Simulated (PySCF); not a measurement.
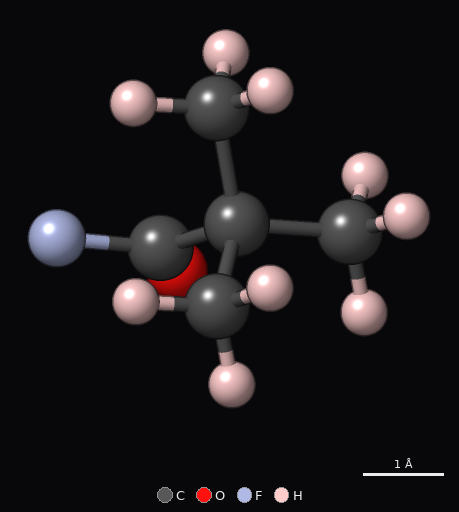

This is the input geometry for a relaxation of C5H9FO. The picture is a ball-and-stick view, seen at a tilt.

The start comes from GFN2-xTB. Its atoms were then displaced at random by about 0.01 Å.

All numbers below come from PBE0-D3(BJ)/def2-SVP geometry optimisation, gas phase in PySCF 2.14.0, density-fitted response routines.

```xyz
16

C     0.1544    1.2763   -0.8008
C    -0.0626    0.0350    0.0327
C    -0.4582   -1.1540   -0.8632
C     1.2494   -0.2794    0.8258
C    -1.1794    0.2665    1.0011
O    -1.8618    1.2262    1.1753
F    -1.3768   -0.8295    1.8000
H     0.4046    2.1526   -0.1758
H     0.9314    1.1563   -1.5062
H    -0.7828    1.5421   -1.3310
H     0.3590   -1.3538   -1.5477
H    -1.3374   -0.9349   -1.4114
H    -0.6346   -2.0327   -0.2643
H     1.4604    0.5496    1.4913
H     1.0741   -1.1850    1.4351
H     2.0412   -0.4378    0.1499
```

Q: Where does the relaxation end?

A: The largest move after the best rigid fit is that of H13, 0.054 Å. By element the largest moves are H 0.054 Å, C 0.037 Å, F 0.028 Å, O 0.022 Å. Near-neighbour distances that change, for instance: C4–H16 1.053 → 1.101 Å, C1–H9 1.056 → 1.100 Å, C2–C4 1.565 → 1.535 Å, C5–F7 1.371 → 1.347 Å. Among the angles between lasting bonds that change: H14–C4–H16 111.3° → 108.0°, C2–C4–H15 108.1° → 111.3°, C2–C4–H14 108.7° → 111.3°. After 8 geometry steps the energy has fallen by 4.24 kcal/mol.

Step by step:

```
step  E − E(0), kcal/mol
   0                0.00
   1               -3.75
   2               -3.98
   3               -4.04
   4               -4.09
   5               -4.16
   6               -4.20
   7               -4.23
   8               -4.24
```

The structure at the end:

```xyz
16

C     0.1307    1.3016   -0.7913
C    -0.0593    0.0379    0.0410
C    -0.4416   -1.1506   -0.8520
C     1.2144   -0.2913    0.8316
C    -1.1878    0.2708    1.0214
O    -1.8593    1.2357    1.1560
F    -1.3932   -0.8075    1.8013
H     0.3676    2.1652   -0.1534
H     0.9556    1.1594   -1.5052
H    -0.7803    1.5460   -1.3561
H     0.3638   -1.3373   -1.5782
H    -1.3653   -0.9468   -1.4149
H    -0.5915   -2.0641   -0.2594
H     1.5093    0.5466    1.4816
H     1.0770   -1.1840    1.4577
H     2.0408   -0.4842    0.1309
```

The end point in the same view:

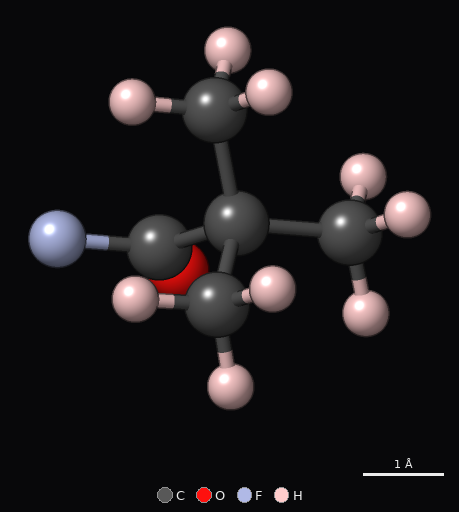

Time and hardware: the PBE0-D3(BJ)/def2-SVP geometry optimisation behind this (16 atoms in its input) took 75 s on one thread of Arm Neoverse V1, with a peak memory of 0.59 GiB. The host was shared with other jobs.
